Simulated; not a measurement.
Geometry relaxation of GeH$_{3}$Cl$_{3}$O$_{2}$ (part 1 of 2)

GeH$_{3}$Cl$_{3}$O$_{2}$, computed with RKS PBE0/def2-SVP.

The input holds or restrains some coordinates. It belongs to a series of runs on one base structure; here: pulled along the bonds that form and break, towards end B. Figures and captions count atoms from 1; the log counts them from 0 in places.

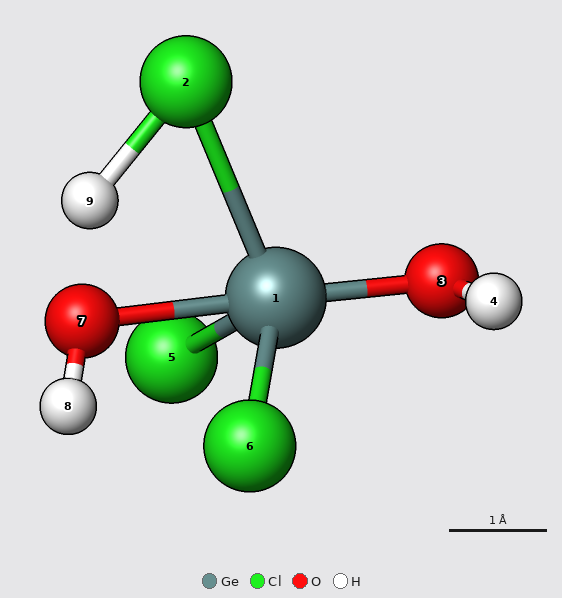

Fig. 1: The structure as given in the input (ball-and-stick view, seen on its broad side; atoms are numbered from 1 in the order of the input). Sticks mark near contacts.

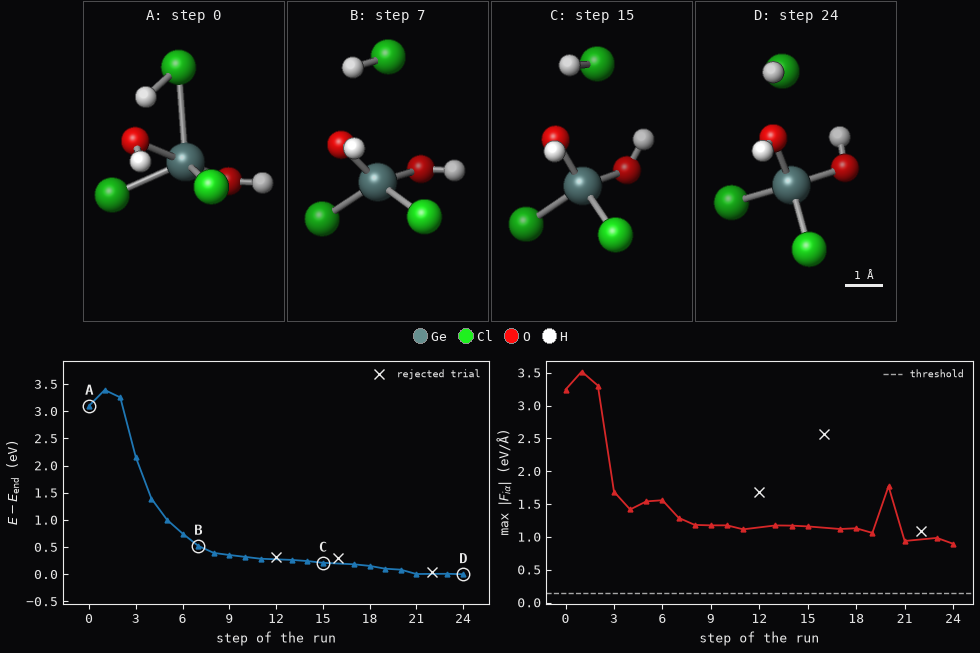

Fig. 2: Frames of the restrained relaxation (ball-and-stick view, seen at a tilt) above the curves, on which the letters mark them (the first geometry is step 0 here and step 1 in the log).

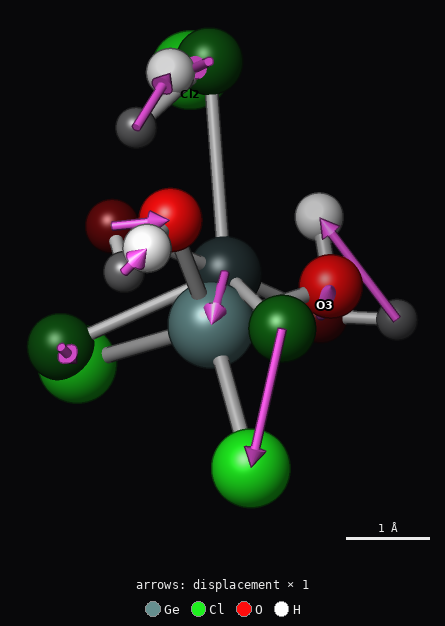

Fig. 3: Start (faint) and end (solid) with the displacements as pink arrows, at true length (ball-and-stick view, seen at a tilt). The two geometries are laid on each other by the best rigid fit. After 24 geometry steps the energy has fallen by 3.101 eV. The largest force component goes from 3.2 to 0.89 eV/Å. The line search rejected the trial steps at points 12, 16, 22 (counted from 0) and went back. Cl6 moves most after the best rigid fit: 1.75 Å. By element the largest moves are Cl 1.75 Å, H 1.56 Å, O 1.02 Å, Ge 0.86 Å. Distances before and after: Ge1–Cl2 2.570 → 3.429 Å, Ge1–O7 2.070 → 1.769 Å, Cl2–H9 1.592 → 1.333 Å, Ge1–Cl5 2.218 → 2.133 Å. Bonds break: Ge1–Cl2 (2.57 → 3.43 Å). Among the angles that change: O3–Ge1–O7 178.9° → 110.4°, Cl5–Ge1–O7 70.0° → 109.6°, Cl6–Ge1–O7 70.0° → 107.7°. (Atoms are counted from 1 in the order of the input.)

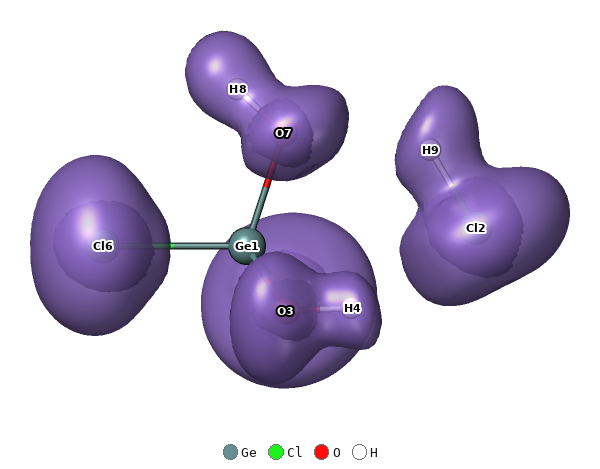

Fig. 4: Isosurface of the electron localisation function at 0.75 (purple), seen at a tilt. Core shells and regions of very low density are left out. Values along some short contacts: Ge–O (1.74 Å): the ELF peaks at about 0.85 in the valence shell of O, 0.6 Å from its nucleus, and is about 0.35 at the midpoint.

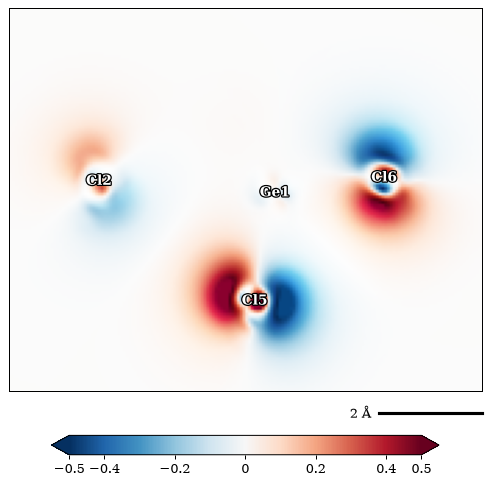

Fig. 5: The HOMO on the plane of atoms Cl5, Ge1 and Cl6 (values in Å⁻³ᐟ²; the overall sign is arbitrary). Its energy is −9.14 eV.

These pictures come from the run below.

### Input
```yaml
crystal:
  periodic: [false, false, false]
  atoms:
    - { symbol: Ge, position_ang: [0.0, 0.0, 0.0] }
    - { symbol: Cl, position_ang: [0.0, 0.0, 2.57] }
    - { symbol: O, position_ang: [1.6691, 0.0, -0.5894] }
    - { symbol: H, position_ang: [1.9855, -0.9521, -0.7061] }
    - { symbol: Cl, position_ang: [-1.0456, 1.8115, -0.7393] }
    - { symbol: Cl, position_ang: [-1.0456, -1.8115, -0.7393] }
    - { symbol: O, position_ang: [-1.9644, 0.0, 0.6527] }
    - { symbol: H, position_ang: [-2.5095, -0.6297, 0.0813] }
    - { symbol: H, position_ang: [-1.4056, 0.0, 1.8227] }
basis:
  gaussian: { orbitals: def2-SVP }
hamiltonian:
  xc: pbe0
relax:
  f_tol: 0.15
  max_steps: 25
  restrain:
    - { distance: [0, 6], at: 1.77, k: 30.0 }
    - { distance: [8, 1], at: 1.37, k: 30.0 }
    - { distance: [0, 1], at: 3.42, k: 30.0 }
    - { distance: [8, 6], at: 2.21, k: 30.0 }
output:
  orbitals: {}
```

Launch command:
```bash
dft run input.yaml --threads 4 --pin off --max-ram 5120MiB --backend cpu --events-out ev --progress --plain --runs-dir out
```

### The program's output
```
The last accepted step is kept in [file] (removed where the run ends without a failure and the disk answers)
Engine: dft, aarch64-unknown-linux-gnu
Functional definition: PBE0
  parameter a = 0.25
  parameter kappa = 0.804
  parameter beta = 0.06672455060314922
  exchange = (1 - a)*pbe_x(kappa = kappa, mu = beta*pi^2/3) + a*exact_x
  correlation = pbe_c(beta = beta)
1290 factors; integrals over basis functions are off by at most 3.8e-4 eV
mean field evaluation 1: about -98175.7418 eV, gradient 6.8e1 eV
mean field evaluation 2: about -98134.7966 eV, gradient 1.5e2 eV
mean field evaluation 4: about -98183.9182 eV, gradient 1.2e1 eV
mean field evaluation 8: about -98184.2051 eV, gradient 3.8e-1 eV
mean field evaluation 16: about -98184.2055 eV, gradient 4.7e-5 eV
mean field -98184.20548011 eV, -3608.2029997493 hartree, gradient 4.7e-5 eV, S^2 0.000000; 0 other end points of the search recorded, 0 dependent functions left out
the calculation of the forces begins
reference -98184.20550358 eV, -3608.2030006118 hartree; 51, 51 occupied and 78, 78 virtual orbitals, 1290 factors
relax step   1: F+E_penalty+E_count = -98184.20548011 eV  Δ(F+E_penalty+E_count) = +0.000e0 eV  max|allowed force component| = 3.242e0 eV/Å  E_restraint = 25.44075156 eV  max|allowed force component, restraints' pulls added| = 2.604e1 eV/Å  Δτ_max = 0.0000 Å  (30 SCF iters, accepted)
  distance Ge 0 - O 6 = 2.0700 Å
  distance H 8 - Cl 1 = 1.5919 Å
  distance Ge 0 - Cl 1 = 2.5700 Å
  distance H 8 - O 6 = 1.2966 Å
these checks for a lower state are left out or cut short: starts, cluster_reference, orbital_swaps, neighbouring_geometries, increment
1290 factors; integrals over basis functions are off by at most 5.0e-4 eV
mean field -98183.91497856 eV, -3608.1923240141 hartree, gradient 2.0e-5 eV, S^2 0.000000; 0 other end points of the search recorded, 0 dependent functions left out
[... from here on the field's lines of each further geometry are left out, up to the last ...]
relax step   2: F+E_penalty+E_count = -98183.91497856 eV  Δ(F+E_penalty+E_count) = +2.905e-1 eV  max|allowed force component| = 3.517e0 eV/Å  E_restraint = 10.66296997 eV  max|allowed force component, restraints' pulls added| = 1.896e1 eV/Å  Δτ_max = 0.1949 Å  (38 SCF iters, accepted)
relax step   3: F+E_penalty+E_count = -98184.05179784 eV  Δ(F+E_penalty+E_count) = -1.368e-1 eV  max|allowed force component| = 3.304e0 eV/Å  E_restraint = 2.86804117 eV  max|allowed force component, restraints' pulls added| = 9.291e0 eV/Å  Δτ_max = 0.1948 Å  (37 SCF iters, accepted)
relax step   4: F+E_penalty+E_count = -98185.15505358 eV  Δ(F+E_penalty+E_count) = -1.103e0 eV  max|allowed force component| = 1.687e0 eV/Å  E_restraint = 0.16736289 eV  max|allowed force component, restraints' pulls added| = 1.687e0 eV/Å  Δτ_max = 0.1910 Å  (36 SCF iters, accepted)
relax step   5: F+E_penalty+E_count = -98185.91492543 eV  Δ(F+E_penalty+E_count) = -7.599e-1 eV  max|allowed force component| = 1.417e0 eV/Å  E_restraint = 0.03375124 eV  max|allowed force component, restraints' pulls added| = 1.326e0 eV/Å  Δτ_max = 0.1948 Å  (32 SCF iters, accepted)
relax step   6: F+E_penalty+E_count = -98186.30402816 eV  Δ(F+E_penalty+E_count) = -3.891e-1 eV  max|allowed force component| = 1.540e0 eV/Å  E_restraint = 0.00756704 eV  max|allowed force component, restraints' pulls added| = 1.120e0 eV/Å  Δτ_max = 0.1949 Å  (30 SCF iters, accepted)
relax step   7: F+E_penalty+E_count = -98186.55769893 eV  Δ(F+E_penalty+E_count) = -2.537e-1 eV  max|allowed force component| = 1.557e0 eV/Å  E_restraint = 0.00715588 eV  max|allowed force component, restraints' pulls added| = 1.026e0 eV/Å  Δτ_max = 0.1950 Å  (30 SCF iters, accepted)
relax step   8: F+E_penalty+E_count = -98186.78320540 eV  Δ(F+E_penalty+E_count) = -2.255e-1 eV  max|allowed force component| = 1.290e0 eV/Å  E_restraint = 0.01911903 eV  max|allowed force component, restraints' pulls added| = 4.311e-1 eV/Å  Δτ_max = 0.1973 Å  (31 SCF iters, accepted)
relax step   9: F+E_penalty+E_count = -98186.91400057 eV  Δ(F+E_penalty+E_count) = -1.308e-1 eV  max|allowed force component| = 1.182e0 eV/Å  E_restraint = 0.02776823 eV  max|allowed force component, restraints' pulls added| = 2.455e-1 eV/Å  Δτ_max = 0.1969 Å  (30 SCF iters, accepted)
relax step  10: F+E_penalty+E_count = -98186.95234783 eV  Δ(F+E_penalty+E_count) = -3.835e-2 eV  max|allowed force component| = 1.175e0 eV/Å  E_restraint = 0.02762714 eV  max|allowed force component, restraints' pulls added| = 4.346e-1 eV/Å  Δτ_max = 0.1999 Å  (31 SCF iters, accepted)
relax step  11: F+E_penalty+E_count = -98186.98661448 eV  Δ(F+E_penalty+E_count) = -3.427e-2 eV  max|allowed force component| = 1.175e0 eV/Å  E_restraint = 0.02872429 eV  max|allowed force component, restraints' pulls added| = 2.990e-1 eV/Å  Δτ_max = 0.1950 Å  (29 SCF iters, accepted)
relax step  12: F+E_penalty+E_count = -98187.02107982 eV  Δ(F+E_penalty+E_count) = -3.447e-2 eV  max|allowed force component| = 1.114e0 eV/Å  E_restraint = 0.03241996 eV  max|allowed force component, restraints' pulls added| = 5.414e-1 eV/Å  Δτ_max = 0.1995 Å  (28 SCF iters, accepted)
relax step  13: F+E_penalty+E_count = -98186.98813685 eV  Δ(F+E_penalty+E_count) = +3.294e-2 eV  max|allowed force component| = 1.680e0 eV/Å  E_restraint = 0.03138526 eV  max|allowed force component, restraints' pulls added| = 1.680e0 eV/Å  Δτ_max = 0.1952 Å  (29 SCF iters, rejected (line search))
relax step  14: F+E_penalty+E_count = -98187.04278720 eV  Δ(F+E_penalty+E_count) = -2.171e-2 eV  max|allowed force component| = 1.174e0 eV/Å  E_restraint = 0.03059035 eV  max|allowed force component, restraints' pulls added| = 3.022e-1 eV/Å  Δτ_max = 0.0976 Å  (30 SCF iters, accepted)
relax step  15: F+E_penalty+E_count = -98187.06378756 eV  Δ(F+E_penalty+E_count) = -2.100e-2 eV  max|allowed force component| = 1.171e0 eV/Å  E_restraint = 0.03092222 eV  max|allowed force component, restraints' pulls added| = 2.453e-1 eV/Å  Δτ_max = 0.1000 Å  (30 SCF iters, accepted)
relax step  16: F+E_penalty+E_count = -98187.09593926 eV  Δ(F+E_penalty+E_count) = -3.215e-2 eV  max|allowed force component| = 1.159e0 eV/Å  E_restraint = 0.03045520 eV  max|allowed force component, restraints' pulls added| = 3.006e-1 eV/Å  Δτ_max = 0.1498 Å  (29 SCF iters, accepted)
relax step  17: F+E_penalty+E_count = -98187.01324389 eV  Δ(F+E_penalty+E_count) = +8.270e-2 eV  max|allowed force component| = 2.565e0 eV/Å  E_restraint = 0.01670806 eV  max|allowed force component, restraints' pulls added| = 2.565e0 eV/Å  Δτ_max = 0.1903 Å  (36 SCF iters, rejected (line search))
relax step  18: F+E_penalty+E_count = -98187.12380990 eV  Δ(F+E_penalty+E_count) = -2.787e-2 eV  max|allowed force component| = 1.119e0 eV/Å  E_restraint = 0.03015890 eV  max|allowed force component, restraints' pulls added| = 3.125e-1 eV/Å  Δτ_max = 0.0950 Å  (30 SCF iters, accepted)
relax step  19: F+E_penalty+E_count = -98187.15255314 eV  Δ(F+E_penalty+E_count) = -2.874e-2 eV  max|allowed force component| = 1.131e0 eV/Å  E_restraint = 0.02786488 eV  max|allowed force component, restraints' pulls added| = 7.009e-1 eV/Å  Δτ_max = 0.0989 Å  (30 SCF iters, accepted)
relax step  20: F+E_penalty+E_count = -98187.20464094 eV  Δ(F+E_penalty+E_count) = -5.209e-2 eV  max|allowed force component| = 1.060e0 eV/Å  E_restraint = 0.02670756 eV  max|allowed force component, restraints' pulls added| = 5.363e-1 eV/Å  Δτ_max = 0.1500 Å  (30 SCF iters, accepted)
relax step  21: F+E_penalty+E_count = -98187.22241588 eV  Δ(F+E_penalty+E_count) = -1.777e-2 eV  max|allowed force component| = 1.772e0 eV/Å  E_restraint = 0.02205500 eV  max|allowed force component, restraints' pulls added| = 1.772e0 eV/Å  Δτ_max = 0.1930 Å  (30 SCF iters, accepted)
relax step  22: F+E_penalty+E_count = -98187.30229603 eV  Δ(F+E_penalty+E_count) = -7.988e-2 eV  max|allowed force component| = 9.370e-1 eV/Å  E_restraint = 0.02227710 eV  max|allowed force component, restraints' pulls added| = 1.297e-1 eV/Å  Δτ_max = 0.1999 Å  (29 SCF iters, accepted)
relax step  23: F+E_penalty+E_count = -98187.27298027 eV  Δ(F+E_penalty+E_count) = +2.932e-2 eV  max|allowed force component| = 1.090e0 eV/Å  E_restraint = 0.01286833 eV  max|allowed force component, restraints' pulls added| = 4.973e-1 eV/Å  Δτ_max = 0.1590 Å  (30 SCF iters, rejected (line search))
```

The PBE0/def2-SVP relaxation behind this (9 atoms in its input) took 74 s of wall time on 4 threads of Arm Neoverse V1, with a peak memory of 0.38 GiB. The host was shared, so the time is rough. The program was a development build.
